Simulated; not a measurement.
# KCaPO4: relaxation and properties, part 3 of 3

Aim: for KCaPO4, find the equilibrium cell.

DFT PBE, scalar-relativistic, plane waves, PAW. The steps go on from the part before.

## Step 4: Relaxing cell and atoms

The input, input.yaml:

```yaml
crystal:
  lattice:
    - [7.1704993285, 0.0, 0.0]
    - [0.0, 5.5524527216, 0.0]
    - [0.0, 0.0, 9.4455361919]
  atoms:
    - { symbol: O, position: [0.3128201499, 0.25, 0.0680865382] }
    - { symbol: O, position: [0.6871798501, 0.75, 0.9319134618] }
    - { symbol: O, position: [0.1871798501, 0.75, 0.5680865382] }
    - { symbol: O, position: [0.8128201499, 0.25, 0.4319134618] }
    - { symbol: O, position: [0.2789351334, 0.0189208421, 0.8340887998] }
    - { symbol: O, position: [0.7210648666, 0.9810791579, 0.1659112002] }
    - { symbol: O, position: [0.2210648666, 0.9810791579, 0.3340887998] }
    - { symbol: O, position: [0.7789351334, 0.0189208421, 0.6659112002] }
    - { symbol: O, position: [0.7789351334, 0.4810791579, 0.6659112002] }
    - { symbol: O, position: [0.2210648666, 0.5189208421, 0.3340887998] }
    - { symbol: O, position: [0.7210648666, 0.5189208421, 0.1659112002] }
    - { symbol: O, position: [0.2789351334, 0.4810791579, 0.8340887998] }
    - { symbol: O, position: [0.5064072451, 0.25, 0.5614173437] }
    - { symbol: O, position: [0.4935927549, 0.75, 0.4385826563] }
    - { symbol: O, position: [0.9935927549, 0.75, 0.0614173437] }
    - { symbol: O, position: [0.0064072451, 0.25, 0.9385826563] }
    - { symbol: Ca, position: [1.0059690778, 0.25, 0.1973521226] }
    - { symbol: Ca, position: [-0.0059690778, 0.75, 0.8026478774] }
    - { symbol: Ca, position: [0.4940309222, 0.75, 0.6973521226] }
    - { symbol: Ca, position: [0.5059690778, 0.25, 0.3026478774] }
    - { symbol: K, position: [0.1523353558, 0.25, 0.581748973] }
    - { symbol: K, position: [0.8476646442, 0.75, 0.418251027] }
    - { symbol: K, position: [0.3476646442, 0.75, 0.081748973] }
    - { symbol: K, position: [0.6523353558, 0.25, 0.918251027] }
    - { symbol: P, position: [0.220091203, 0.25, 0.9177870905] }
    - { symbol: P, position: [0.779908797, 0.75, 0.0822129095] }
    - { symbol: P, position: [0.279908797, 0.75, 0.4177870905] }
    - { symbol: P, position: [0.720091203, 0.25, 0.5822129095] }
basis:
  ecutwfc: 420
kpoints:
  mp_grid: { grid: [4, 4, 4] }
hamiltonian:
  xc: pbe
scf:
  occupations: { method: gaussian, width: 0.02 }
output:
  forces: true
  stress: true
  eigenvalues: true
  write_density: true
  write_potential: true
  elf: true
  volumetric_format: npy
relax:
  adjacent_minimum: "off"
  f_tol: 0.005
  max_steps: 80
  cell: { stress_tol: 0.05 }
```

On the command line:

```bash
$ dft run input.yaml --threads 8 --pin off --max-ram 22528MiB --backend cpu --events-out ev --progress --plain --runs-dir out
```

What it wrote:

```text
Warning: RAYON_NUM_THREADS=8 ignored (pool sized by the plan → 8); use --threads N
Engine: dft, x86_64-unknown-linux-gnu
Pseudopotentials: kind: paw
Pseudopotential: O, paw, valence charge 6, recommended cutoff 420 eV (normal), O.paw
Pseudopotential: Ca, paw, valence charge 10, recommended cutoff 420 eV (normal), Ca.paw
Pseudopotential: K, paw, valence charge 9, recommended cutoff 420 eV (normal), K.paw
Pseudopotential: P, paw, valence charge 5, recommended cutoff 420 eV (normal), P.paw
Functional definition: PBE
  parameter kappa = 0.804
  parameter beta = 0.06672455060314922
  exchange = pbe_x(kappa = kappa, mu = beta*pi^2/3)
  correlation = pbe_c(beta = beta)
Crystal: 28 atoms, lattice volume = 376.063 Å³
Basis set: ecut = 420 eV, 7323 PW (Γ), exchange–correlation on 96×80×128 points (8 copies of the dense FFT grid, shifted against one another)
Bands: 124, of which v1, the nominal top of the filled ones, is band 96 counted from 1 (95 counted from 0)
Symmetry: 8 space group operations
Space group: Pnma (ITA 62), of the structure as read, at distance tolerance 7.2e-5 Å
k-points: 27 of 64
Non-local potential: O, projectors of the file, l = 0: 2, l = 1: 2, l = 2: 1
Non-local potential: Ca, projectors of the file, l = 0: 3, l = 1: 2, l = 2: 2
Non-local potential: K, projectors of the file, l = 0: 3, l = 1: 2, l = 2: 2
Non-local potential: P, projectors of the file, l = 0: 2, l = 1: 2, l = 2: 2
PAW form: soft (Blöchl's): semilocal exchange-correlation on the pseudo side does not see the compensation charge
PAW one-centre angular grid: O, 110 points (default); XC on 64 Gauss nodes
PAW one-centre angular grid: Ca, 110 points (default); XC on 64 Gauss nodes
PAW one-centre angular grid: K, 110 points (default); XC on 64 Gauss nodes
PAW one-centre angular grid: P, 110 points (default); XC on 64 Gauss nodes
Initial density: superposition of atomic densities (neutral atoms: chi_scale 0, normalization atom), corrected by the library's trained network
Initial wavefunctions: pseudopotential atomic-orbital guess
Functional: x = pbe(κ = 0.804, μ = 0.2195149727645171), c = pbe(β = 0.06672455060314922)
SCF iter   1: F=—  HF=-25554.132636 eV  |F-HF|=—  |Δ(HF+E_count)|=         —  Δρ=1.34e-3  dr2=7.98e-3  ethr=1.77e-3  ⟨swp⟩=11.8  Hψ=21289  notcnv=0  defer=106
preconditioner: auto → Resta (q_TF=auto, 2.439 Å⁻¹)  ε∞=3.4  [insulator: Δε(μ)=5.198 eV  Ē_g=16.258 eV  σ=0.020 eV  W_gap=1.00  n_scr=86 (ndim 8)  ℏωp=25.4 eV  f_vac=0.010  D(μ)=0.00/eV (n_scr^D=0)  ε∞_Penn≈3.4]
SCF iter   2: F=—  HF=-25554.136146 eV  |F-HF|=—  |Δ(HF+E_count)|=   3.51e-3  Δρ=6.15e-4  dr2=1.13e-3  ethr=4.16e-6  ⟨swp⟩=3.3  Hψ=7174  notcnv=0  defer=545
SCF iter   3: F=—  HF=-25554.137577 eV  |F-HF|=—  |Δ(HF+E_count)|=   1.43e-3  Δρ=2.23e-4  dr2=1.62e-4  ethr=5.87e-7  ⟨swp⟩=2.0  Hψ=4177  notcnv=0  defer=545
SCF iter   4: F=—  HF=-25554.137714 eV  |F-HF|=—  |Δ(HF+E_count)|=   1.37e-4  Δρ=9.94e-5  dr2=2.53e-5  ethr=8.45e-8  ⟨swp⟩=2.0  Hψ=4564  notcnv=0  defer=545
SCF iter   5: F=—  HF=-25554.137890 eV  |F-HF|=—  |Δ(HF+E_count)|=   1.76e-4  Δρ=2.57e-5  dr2=1.68e-6  ethr=1.32e-8  ⟨swp⟩=2.0  Hψ=5454  notcnv=0  defer=545
SCF iter   6: F=—  HF=-25554.137892 eV  |F-HF|=—  |Δ(HF+E_count)|=   2.41e-6  Δρ=8.81e-6  dr2=1.85e-7  ethr=8.76e-10  ⟨swp⟩=2.3  Hψ=5248  notcnv=0  defer=545
SCF iter   7: F=-25554.137892 eV  HF=-25554.137892 eV  |F-HF|=1.94e-8  |Δ(HF+E_count)|=   1.22e-7  Δρ=3.74e-6  dr2=4.59e-8  ethr=5.21e-11  ⟨swp⟩=23.1  Hψ=29301  notcnv=0
SCF 1 converged in 7 iterations: F = -25554.137892 eV  dr2 = 4.59e-8
relax step   1: F+E_penalty+E_count = -25554.13789217 eV  Δ(F+E_penalty+E_count) = +0.000e0 eV  max|allowed force component| = 3.373e-2 eV/Å  Δτ_max = 0.0000 Å  P = +0.175 GPa  Ω = 376.063 Å³  (7 SCF iters, dr2 threshold 1.00e-7 eV, accepted)
[... from here on, the SCF cycles and remarks between the steps are left out ...]
relax step   2: F+E_penalty+E_count = -25554.13531056 eV  Δ(F+E_penalty+E_count) = +2.582e-3 eV  max|allowed force component| = 2.351e-2 eV/Å  Δτ_max = 0.0097 Å  P = -0.019 GPa  Ω = 377.048 Å³  energy of the carried Pulay correction = -3.074e-3 eV  (6 SCF iters, dr2 threshold 1.53e-7 eV, accepted)
relax step   3: F+E_penalty+E_count = -25554.13665912 eV  Δ(F+E_penalty+E_count) = -1.349e-3 eV  max|allowed force component| = 2.121e-2 eV/Å  Δτ_max = 0.0046 Å  P = +0.004 GPa  Ω = 376.852 Å³  energy of the carried Pulay correction = -2.461e-3 eV  (6 SCF iters, dr2 threshold 3.45e-8 eV, accepted)
relax step   4: F+E_penalty+E_count = -25554.13765253 eV  Δ(F+E_penalty+E_count) = -9.934e-4 eV  max|allowed force component| = 1.790e-2 eV/Å  Δτ_max = 0.0035 Å  P = +0.011 GPa  Ω = 376.646 Å³  energy of the carried Pulay correction = -1.819e-3 eV  (6 SCF iters, dr2 threshold 2.81e-8 eV, accepted)
relax step   5: F+E_penalty+E_count = -25554.13811681 eV  Δ(F+E_penalty+E_count) = -4.643e-4 eV  max|allowed force component| = 1.664e-2 eV/Å  Δτ_max = 0.0065 Å  P = -0.017 GPa  Ω = 376.615 Å³  energy of the carried Pulay correction = -1.722e-3 eV  (7 SCF iters, dr2 threshold 2.00e-8 eV, accepted)
relax step   6: F+E_penalty+E_count = -25554.13806361 eV  Δ(F+E_penalty+E_count) = +5.320e-5 eV  max|allowed force component| = 8.683e-3 eV/Å  Δτ_max = 0.0058 Å  P = +0.000 GPa  Ω = 376.674 Å³  energy of the carried Pulay correction = -1.907e-3 eV  (7 SCF iters, dr2 threshold 1.73e-8 eV, accepted)
relax step   7: F+E_penalty+E_count = -25554.13818644 eV  Δ(F+E_penalty+E_count) = -1.228e-4 eV  max|allowed force component| = 2.309e-3 eV/Å  Δτ_max = 0.0014 Å  P = +0.000 GPa  Ω = 376.643 Å³  energy of the carried Pulay correction = -1.811e-3 eV  (7 SCF iters, dr2 threshold 4.71e-9 eV, accepted)
relax step   8: F+E_penalty+E_count = -25554.14037296 eV  Δ(F+E_penalty+E_count) = -2.187e-3 eV  max|allowed force component| = 2.348e-3 eV/Å  Δτ_max = 0.0000 Å  P = +0.010 GPa  Ω = 376.643 Å³  stress off target by 3.01e-2 GPa  SCF on the basis re-selected at this cell (its energy is not comparable with the rows above)  (5 SCF iters)
basis re-selected at this cell: Δ(F+E_penalty+E_count) = -2.187e-3 eV, ΔP = +0.010 GPa vs the last step (what re-selecting the basis moved, of the pressure what is left beyond the Pulay correction that the steps carried, after the strain that the cell walked since its last selection, with what the two solves' SCF thresholds leave and, on support functions, any second-order correction that the steps lacked; it is no measure of the basis error at this ecutwfc). This SCF's stress stands 3.01e-2 GPa from its target on what of the cell is left free (relax.cell.stress_tol is 5.00e-2 GPa) and its largest allowed force component is 2.35e-3 eV/Å (relax.f_tol is 5.00e-3 eV/Å): within both
SCF converged after 5 iterations
Free energy (F): -25554.140373 eV
Harris-Foulkes:  -25554.140373 eV  (|F-HF|=2.00e-10)
Internal energy: -25554.140373 eV  (E = F + TS)
E sigma→0 (E₀):  -25554.140373 eV
Fermi energy:    8.316838 eV
--- Per-component energies (eV) ---
  E_band       = -999.721371
  E_kinetic    = 5287.317118
  E_local      = -10580.350632  (includes V_loc(G=0)·N_el)
  E_nonlocal   = 1191.369768
  E_hartree    = 3604.772138
  E_xc         = -2542.283234
  E_vxc        = -3128.024497  (∫ρ·V_xc dr)
  E_paw        = -11370.523903  (= ΣΔE_a)
  E_vpaw       = -979.617206  (= ΣTr[D̂ρ^β])
  E_aug_tail   = 0.039544  (compensation charges beyond the density's cutoff)
  E_ewald      = -11144.481171
  E_smearing   = -0.000000  (= −TS)
  E_closure    = 0.000000  (closes the sum)
  Σ components = -25554.140373   (vs F -25554.140373, Δ=0.00e0)
--- Forces (eV/Å), atoms counted from 1 ---
  atom   1  O     -0.00085510    -0.00000000     0.00028442
  atom   2  O      0.00085510     0.00000000    -0.00028442
  atom   3  O      0.00085510    -0.00000000     0.00028442
  atom   4  O     -0.00085510     0.00000000    -0.00028442
  atom   5  O     -0.00050853    -0.00037317    -0.00028524
  atom   6  O      0.00050853     0.00037317     0.00028524
  atom   7  O      0.00050853     0.00037317    -0.00028524
  atom   8  O     -0.00050853    -0.00037317     0.00028524
  atom   9  O     -0.00050853     0.00037317     0.00028524
  atom  10  O      0.00050853    -0.00037317    -0.00028524
  atom  11  O      0.00050853    -0.00037317     0.00028524
  atom  12  O     -0.00050853     0.00037317    -0.00028524
  atom  13  O     -0.00029234    -0.00000000    -0.00000600
  atom  14  O      0.00029234     0.00000000     0.00000600
  atom  15  O      0.00029234     0.00000000    -0.00000600
  atom  16  O     -0.00029234    -0.00000000     0.00000600
  atom  17  Ca     0.00021666    -0.00000000     0.00051409
  atom  18  Ca    -0.00021666    -0.00000000    -0.00051409
  atom  19  Ca    -0.00021666    -0.00000000     0.00051409
  atom  20  Ca     0.00021666     0.00000000    -0.00051409
  atom  21  K     -0.00009913    -0.00000000     0.00000594
  atom  22  K      0.00009913     0.00000000    -0.00000594
  atom  23  K      0.00009913    -0.00000000     0.00000594
  atom  24  K     -0.00009913     0.00000000    -0.00000594
  atom  25  P      0.00234790    -0.00000000     0.00031198
  atom  26  P     -0.00234790     0.00000000    -0.00031198
  atom  27  P     -0.00234790    -0.00000000     0.00031198
  atom  28  P      0.00234790     0.00000000    -0.00031198
  max |Σ_I F_I| component: 5.36e-19 eV/Å
--- Stress (GPa, compression-positive) ---
        0.011080       0.000000       0.000000
        0.000000       0.030082       0.000000
        0.000000       0.000000      -0.010913
  P = ⅓ Tr σ = 0.0101 GPa (0.101 kbar)
--- Band table (eV; the first three rows and the last of 27) ---
  k-point 0: bands = ["-32.8684", "-32.8677", "-32.8574", "-32.8568", "-21.6734", "-21.6675", "-21.6471", "-21.6461", "-14.5332", "-14.5321", "-14.2654", "-14.2575", "-14.0975", "-14.0110", "-13.9999", "-13.9826", "-13.9051", "-13.8994", "-13.8655", "-13.8199", "-13.7902", "-13.6413", "-13.4404", "-13.4291", "-11.7466", "-11.5992", "-11.5974", "-11.5746", "-11.5714", "-11.4992", "-11.4902", "-11.4716", "-11.4463", "-11.4419", "-11.3959", "-11.3793", "-5.3530", "-5.3253", "-5.3210", "-5.2934", "-5.2812", "-5.2696", "-5.2243", "-5.2192", "-5.1797", "-5.1650", "-5.1423", "-5.1257", "-1.6564", "-1.3392", "-1.1063", "-1.0722", "0.6504", "0.9331", "0.9448", "0.9676", "1.0060", "1.1339", "1.1534", "1.1884", "1.1988", "1.2717", "1.3590", "1.3723", "2.8665", "3.0549", "3.0995", "3.1176", "3.2361", "3.3447", "3.4620", "3.4970", "3.5122", "3.5550", "3.6214", "3.7146", "3.7207", "3.7423", "3.9329", "4.0256", "4.0324", "4.2357", "4.3645", "4.4242", "4.8450", "5.0025", "5.1060", "5.1462", "5.2020", "5.2677", "5.3044", "5.3879", "5.3969", "5.5530", "5.6132", "5.7195", "10.9142", "11.6631", "11.9189", "11.9685", "12.0429", "12.1337", "12.1452", "12.3979", "12.4547", "12.5380", "12.5531", "12.7209", "12.8301", "12.8471", "12.9015", "13.1830", "13.1835", "13.2514", "13.2925", "13.5267", "13.5467", "13.5702", "13.8040", "13.9004", "14.4679", "14.5907", "14.6618", "14.7391"]
[... 3 lines left out ...]
--- Relaxed structure (7 steps of the walk, 7 accepted, 1 SCFs on fresh bases) ---
  F+E_penalty+E_count = -25554.14037296 eV   max|allowed force component| = 2.348e-3 eV/Å   (the final SCF, on the basis selected at the relaxed cell)
  cell:  # Å, volume = 376.6432 Å³
    - [7.1745730200625575, 0.0, 0.0]
    - [0.0, 5.569904212247581, 0.0]
    - [0.0, 0.0, 9.425108705609077]
  atoms:
    - { symbol: O, position: [0.31328302696793475, 0.24999999999999997, 0.06976604421998223] }
    - { symbol: O, position: [0.6867169730320655, 0.75, 0.9302339557800179] }
    - { symbol: O, position: [0.18671697303206544, 0.75, 0.5697660442199822] }
    - { symbol: O, position: [0.8132830269679348, 0.24999999999999997, 0.43023395578001783] }
    - { symbol: O, position: [0.28015721869697496, 0.019659217847395993, 0.8349602337921003] }
    - { symbol: O, position: [0.7198427813030251, 0.9803407821526039, 0.1650397662078997] }
    - { symbol: O, position: [0.21984278130302506, 0.9803407821526039, 0.3349602337921003] }
    - { symbol: O, position: [0.7801572186969751, 0.019659217847395993, 0.6650397662078998] }
    - { symbol: O, position: [0.7801572186969751, 0.4803407821526039, 0.6650397662078998] }
    - { symbol: O, position: [0.21984278130302506, 0.519659217847396, 0.3349602337921003] }
    - { symbol: O, position: [0.7198427813030251, 0.519659217847396, 0.1650397662078997] }
    - { symbol: O, position: [0.28015721869697496, 0.4803407821526039, 0.8349602337921003] }
    - { symbol: O, position: [0.5074960503430908, 0.24999999999999997, 0.5602785282857323] }
    - { symbol: O, position: [0.49250394965690936, 0.75, 0.43972147171426773] }
    - { symbol: O, position: [0.9925039496569094, 0.75, 0.06027852828573229] }
    - { symbol: O, position: [0.007496050343090743, 0.24999999999999997, 0.9397214717142679] }
    - { symbol: Ca, position: [1.0039864028229397, 0.24999999999999997, 0.1985906533767743] }
    - { symbol: Ca, position: [-0.003986402822939557, 0.75, 0.8014093466232257] }
    - { symbol: Ca, position: [0.49601359717706045, 0.75, 0.6985906533767743] }
    - { symbol: Ca, position: [0.5039864028229397, 0.24999999999999997, 0.30140934662322566] }
    - { symbol: K, position: [0.153482858458409, 0.24999999999999997, 0.5828171013180622] }
    - { symbol: K, position: [0.846517141541591, 0.75, 0.41718289868193786] }
    - { symbol: K, position: [0.3465171415415912, 0.75, 0.08281710131806215] }
    - { symbol: K, position: [0.6534828584584091, 0.24999999999999997, 0.9171828986819383] }
    - { symbol: P, position: [0.22096423154364078, 0.24999999999999997, 0.9189082116788011] }
    - { symbol: P, position: [0.7790357684563594, 0.75, 0.08109178832119904] }
    - { symbol: P, position: [0.2790357684563593, 0.75, 0.41890821167880093] }
    - { symbol: P, position: [0.7209642315436409, 0.24999999999999997, 0.581091788321199] }
```

It took 68 s on 8 threads of Intel Xeon 6975P-C (Granite Rapids), shared host; peak memory 2.6 GiB.

The steps of the relaxation:

```
step  energy from step 1 (eV/cell)  largest force component (eV/Å)  pressure (GPa)  volume (Å³)
   1                        0.0000                          0.0337            0.17       376.06
   2                        0.0026                          0.0235           -0.02       377.05
   3                        0.0012                          0.0212            0.00       376.85
   4                        0.0002                          0.0179            0.01       376.65
   5                       -0.0002                          0.0166           -0.02       376.61
   6                       -0.0002                          0.0087            0.00       376.67
   7                       -0.0003                          0.0023            0.00       376.64
   8                       -0.0025                          0.0023            0.01       376.64
```

Step 1 is the start. Step 8 repeats the geometry before it on a plane-wave basis chosen anew for that cell, so its energy need not be comparable with the rows above.

|  | before | after | change |
| --- | --- | --- | --- |
| a (Å) | 7.170 | 7.175 | +0.1 % |
| b (Å) | 5.552 | 5.570 | +0.3 % |
| c (Å) | 9.446 | 9.425 | -0.2 % |
| volume (Å³/atom) | 13.43 | 13.45 | +0.2 % |
| shortest distance (Å) | 1.545 | 1.544 | 0.0 % |
| space group (0.01 Å) | Pnma | Pnma | same |

The run keeps the 8 symmetry operations of the start, so it could not have lowered the symmetry.

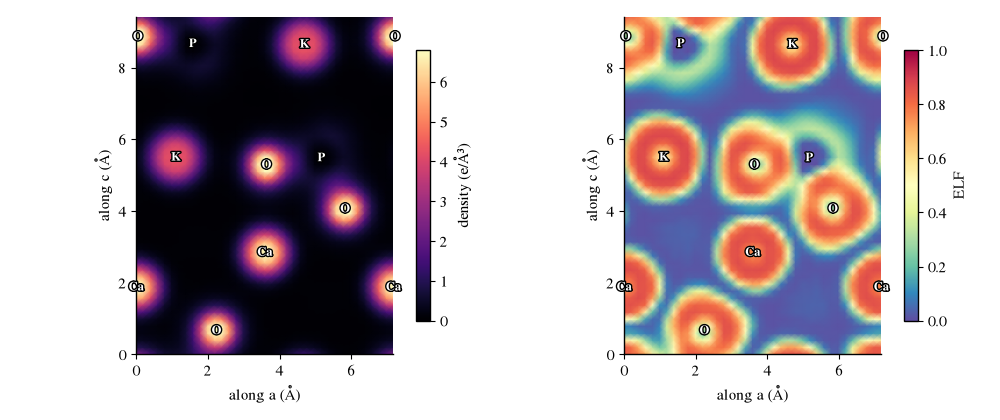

Density (left) and ELF (right) in a lattice plane of the grid's cell (edges 7.17 and 9.43 Å, at 0.250 of the third edge), which holds O and Ca and K and P. Only atoms in the plane are labelled; the density scale stops at 6.79 e/Å³. Both are smooth fields of the valence electrons: close to the nuclei they are not physical.

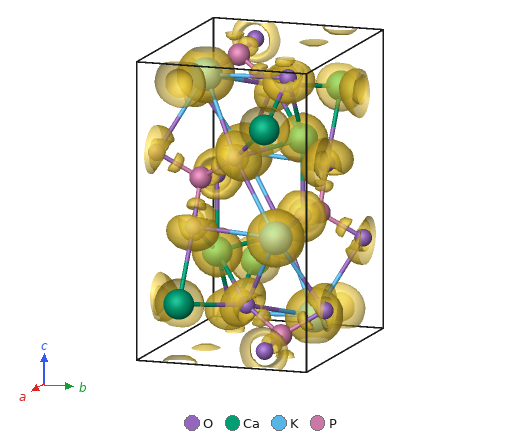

Surface of ELF = 0.80, drawn in one cell.

Maxima of ELF outside the ion cores: 0.86 beside O, off the lines to its neighbours, 0.6 Å from O; 0.86 in the shell around O, 0.6 Å from O; 0.84 on the P–O line, 0.8 Å from P.

## Step 5: Outcome

What follows sums up all 3 parts. Changes of volume or cell count from the first structure of part 1.

| quantity | value |
| --- | --- |
| relaxed cell | a = 7.175 Å, b = 5.570 Å, c = 9.425 Å, α = 90.00°, β = 90.00°, γ = 90.00° |
| space group (0.01 Å) | Pnma (No. 62) |
| volume | 13.45 Å³/atom |
| formation energy (elements from runs with the same settings, not shown) | -2.62 eV/atom |

**Reading.** The cell grew by 15.8 % in volume on relaxing.
